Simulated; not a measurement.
## Electronic structure of FHOSi in real space

Input file:

```
crystal:
  periodic: [false, false, false]
  atoms:
    - {symbol: F, position_ang: [-1.140875, 0.741269, 0.017647]}
    - {symbol: O, position_ang: [0.677230, -1.150672, -0.880079]}
    - {symbol: Si, position_ang: [0.075019, 0.239612, -0.890338]}
    - {symbol: H, position_ang: [0.460747, 1.395131, -1.707971]}
basis:
  gaussian: {orbitals: def2-TZVPD}
hamiltonian: {xc: {name: PBE0}}
output: {forces: true, orbitals: {seedname: orbitals}}
```

Launched as:

```sh
dft run input.yaml --threads 1 --pin off --max-ram 2610MiB --events-out events.jsonl --progress --plain --runs-dir runs
```

Geometry: B3LYP-D3(BJ)/6-311G**.

Computed with an electronic-structure code, isolated molecule in a Gaussian basis; Kohn-Sham density functional theory, functional PBE0.

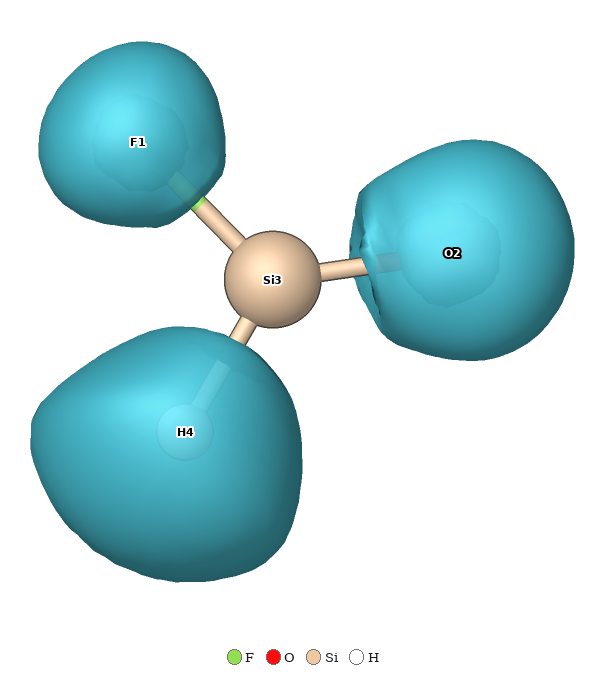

Figure 1. Isosurface of the ELF at 0.75 (cyan), seen across its widest extent. Core shells and regions of very low density are left out.

### What do the ELF domains correspond to?

The surface consists of one region around a hydrogen nucleus, one region wrapped around F (its lone pairs, merged into a ring or cap) and one region wrapped around O (its lone pairs, merged into a ring or cap). Along the contacts the grid gives the following. Si–O (1.52 Å): the ELF peaks at about 0.85 between the atoms (a short, strongly polar bond). Si–F (1.60 Å): the ELF peaks at about 0.85 in the valence shell of F, 0.6 Å from its nucleus, and is about 0.50 at the midpoint.

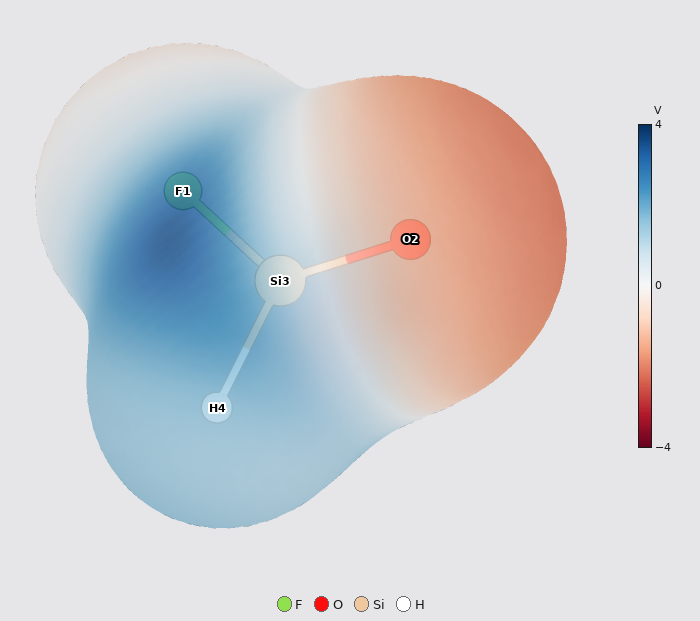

Figure 2. The molecular electrostatic potential painted on the density surface at 0.002 e/bohr³, seen at a tilt; the colour scale runs from red (negative) to blue (positive).

### Describe the electrostatic potential map.

The most negative region (about −2.0 V) lies over O2, the most positive (about +3.4 V) over Si3. O2 is a likely acceptor of a hydrogen bond.

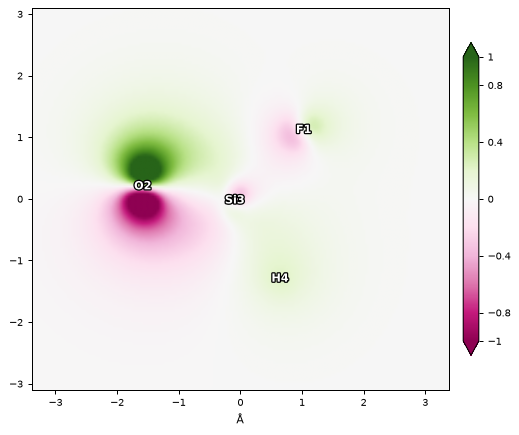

Figure 3. One frontier orbital on the molecular plane (values in Å⁻³ᐟ²; the overall sign is arbitrary).

### Which orbital is it: HOMO or LUMO?

The HOMO, at −9.02 eV. Its weight (Hirshfeld) is mainly on O2 (about 80 %) and Si3 (about 20 %); it is symmetric in the molecular plane (an in-plane orbital: σ, lone-pair or in-plane π type).

Time and hardware: the run behind this (4 atoms in its input) took 7.2 s of wall time on one thread of AMD EPYC (Zen 3). The host was shared, so the time is rough. The program was a development build.
